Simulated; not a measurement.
## Two runs on AlHBr

System: AlHBr, multiplicity 2.
Method of run 1: UKS revPBE-D4/def2-TZVPP.

The geometry comes from this level: PBE0-D4/def2-TZVP. Text and figures count atoms from 1; the logs count them from 0 in places.

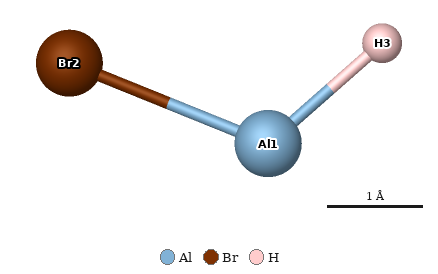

The structure as given in the input (ball-and-stick view, seen at a tilt; atoms are numbered from 1 in the order of the input). Sticks mark near contacts. Bond lengths as drawn: Al–Br 2.28 Å and Al–H 1.60 Å.

## Input file, run 1
```yaml
crystal:
  periodic: [false, false, false]
  atoms:
    - {symbol: Al, position_ang: [-0.296680, -0.628011, -0.239076]}
    - {symbol: Br, position_ang: [1.584539, 0.008562, 0.871053]}
    - {symbol: H, position_ang: [-1.298859, 0.554649, -0.645277]}
basis:
  gaussian: {orbitals: def2-TZVPP}
magnetization: {spin_polarized: true, initial_magnetization: 1}
hamiltonian: {xc: {name: revPBE}, dispersion: d4}
output: {orbitals: {seedname: orbitals}}
```

Hardware: 2 CPU threads, shared host.

## Output (run 1)
```
Functional definition: revPBE
  parameter kappa = 1.245
  parameter beta = 0.06672455060314922
  exchange = pbe_x(kappa = kappa, mu = beta*pi^2/3)
  correlation = pbe_c(beta = beta)
704 factors; their error is unknown
mean field evaluation 1: about -76651.7660 eV, gradient 1.1e1 eV
mean field evaluation 2: about -76651.7500 eV, gradient 1.1e1 eV
mean field evaluation 4: about -76652.7265 eV, gradient 8.8e-1 eV
mean field evaluation 8: about -76652.7075 eV, gradient 2.0e-2 eV
mean field evaluation 16: about -76652.7076 eV, gradient 1.1e-5 eV
mean field -76652.70755205 eV, -2816.9350454666 hartree, gradient 1.1e-5 eV, S^2 0.752656; 0 other end points of the search recorded, 0 dependent functions left out
reference -76652.70759383 eV, -2816.9350470018 hartree; 25, 24 occupied and 79, 80 virtual orbitals, 704 factors
Total energy: -76652.82764248 eV, -2816.9394587083 hartree
```

For run 2 the input was changed thus:
```diff
-hamiltonian: {xc: {name: revPBE}, dispersion: d4}
+hamiltonian: {xc: lda}
```

What does this change do to the results?

The total energies belong to different models, so their difference says nothing on which is more stable or more accurate. The LUMO goes from −3.43 to −3.91 eV.

## Output (run 2)
```
Functional definition: SPW92
  exchange = slater_x
  correlation = pw_c
704 factors; their error is unknown
mean field evaluation 1: about -76533.3345 eV, gradient 1.2e1 eV
mean field evaluation 2: about -76533.2255 eV, gradient 1.2e1 eV
mean field evaluation 4: about -76534.2815 eV, gradient 9.1e-1 eV
mean field evaluation 8: about -76534.2633 eV, gradient 1.6e-2 eV
mean field evaluation 16: about -76534.2633 eV, gradient 2.0e-5 eV
mean field -76534.26331747 eV, -2812.5823001300 hartree, gradient 2.0e-5 eV, S^2 0.751452; 0 other end points of the search recorded, 0 dependent functions left out
reference -76534.26334750 eV, -2812.5823012337 hartree; 25, 24 occupied and 79, 80 virtual orbitals, 704 factors
Total energy: -76534.26334750 eV, -2812.5823012337 hartree
```

## The two runs side by side

| quantity | run 1 | run 2 |
| --- | --- | --- |
| outcome | converged | converged |
| total energy (hartree) | −2816.939459 | −2812.582301 |
| HOMO (eV) | −5.05 | −5.04 |
| LUMO (eV) | −3.43 | −3.91 |
| ⟨S²⟩ | 0.753 | 0.751 |
| basis functions | 104 | 104 |
| wall time (shared host) | 1.4 s | 0.85 s |
